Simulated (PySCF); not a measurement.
C3H13NO2Si3

```yaml
atoms:
  - { symbol: N, position_ang: [-1.9136, -0.7395, -1.2544] }
  - { symbol: C, position_ang: [-0.4768, -0.5329, -1.1310] }
  - { symbol: C, position_ang: [-0.2829, 0.2284, 0.1849] }
  - { symbol: Si, position_ang: [-0.1828, -0.9885, 1.6466] }
  - { symbol: Si, position_ang: [-1.8862, 1.2858, 0.2413] }
  - { symbol: Si, position_ang: [1.2495, 1.3323, 0.1709] }
  - { symbol: O, position_ang: [2.6616, 0.4586, 0.4593] }
  - { symbol: C, position_ang: [3.1025, -0.4941, -0.3083] }
  - { symbol: O, position_ang: [2.6037, -0.8643, -1.3308] }
  - { symbol: H, position_ang: [-2.2126, -1.4946, -0.6476] }
  - { symbol: H, position_ang: [-2.1854, -0.9707, -2.2042] }
  - { symbol: H, position_ang: [-0.1652, 0.0855, -1.9778] }
  - { symbol: H, position_ang: [0.1049, -1.4634, -1.1779] }
  - { symbol: H, position_ang: [-1.3557, -1.8745, 1.6564] }
  - { symbol: H, position_ang: [0.9954, -1.8570, 1.5104] }
  - { symbol: H, position_ang: [-0.1209, -0.2672, 2.9161] }
  - { symbol: H, position_ang: [-1.6124, 2.3650, 1.2123] }
  - { symbol: H, position_ang: [-3.0543, 0.5740, 0.7514] }
  - { symbol: H, position_ang: [-2.1258, 1.9401, -1.0402] }
  - { symbol: H, position_ang: [1.3922, 2.2116, 1.3236] }
  - { symbol: H, position_ang: [1.4262, 2.0258, -1.1042] }
  - { symbol: H, position_ang: [4.0282, -0.9411, 0.1023] }
```

Geometry: GFN2-xTB.

Level of theory: PBE0/pcSseg-1, SCF density, gas phase, non-relativistic in PySCF.

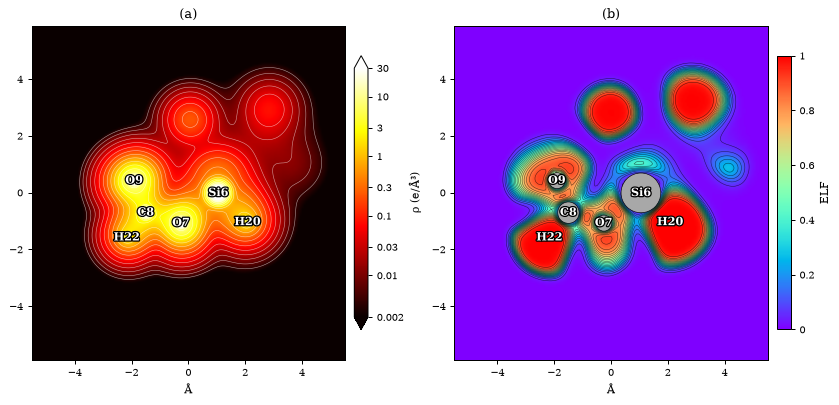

Figure 1. (a) total electron density; (b) ELF on the plane of atoms O7, C8 and O9. Grey discs cover the atomic cores in the ELF map.

What do the fields say about this system?

- The section cuts through Si, O, C and H sites.
- C–O (1.20 Å): ρ is about 3.4 e/Å³ halfway; the ELF peaks at about 0.85 between the atoms: a short, multiple covalent bond.
- Si–O (1.69 Å): ρ is about 1 e/Å³ halfway; the ELF peaks at about 0.90 between the atoms: a shared but strongly polarised pair.
- C–O (1.30 Å): the density is about 2.6 e/Å³ at the midpoint; the ELF peaks at about 0.90 between the atoms, as expected for a short, strongly polar bond.
- The ELF also peaks beside O7 and O9, away from the bonds: lone-pair regions.

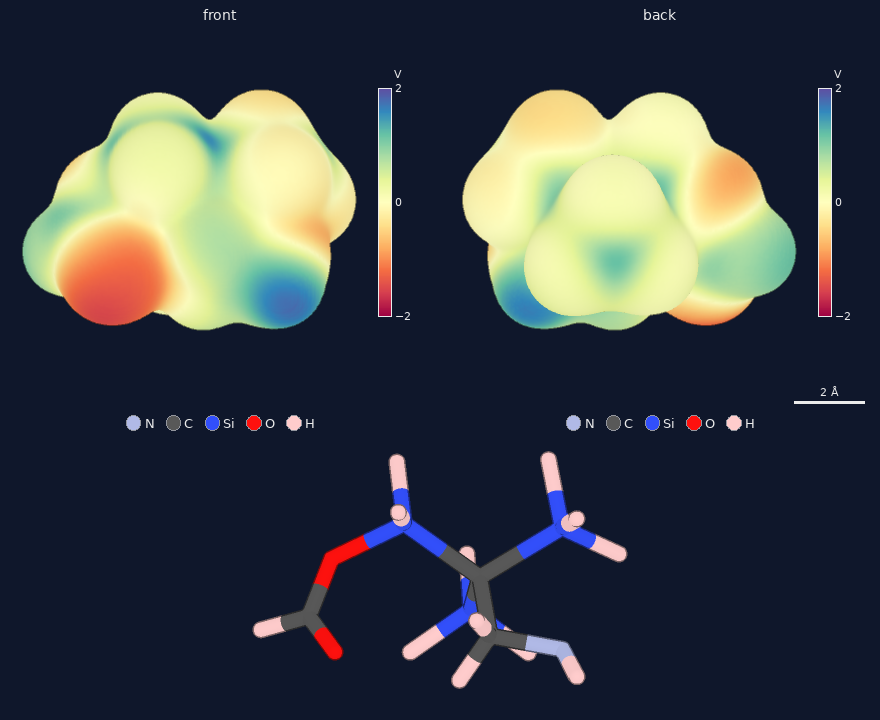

Figure 2. The electrostatic potential painted on the density surface at 0.002 e/bohr³, seen from the front and from behind; red is negative and blue positive. The bare structure is drawn below in the same view.

Which sites attract a positive test charge, and which a negative one?

A positive charge is drawn to the negative regions and a negative charge to the positive ones. The most negative region (about −1.5 V) lies over O9, the most positive (about +1.7 V) over H11. O9 is a likely acceptor of a hydrogen bond.

How polar is the molecule by this calculation?

Its dipole moment is 1.37 D.

Time and hardware: the PBE0/pcSseg-1 NMR shielding run behind this (22 atoms in its input) took 3.7 min (wall time) on one thread of Intel Xeon at 2.5 GHz, with a peak memory of 1.1 GiB. The host was shared with other jobs.
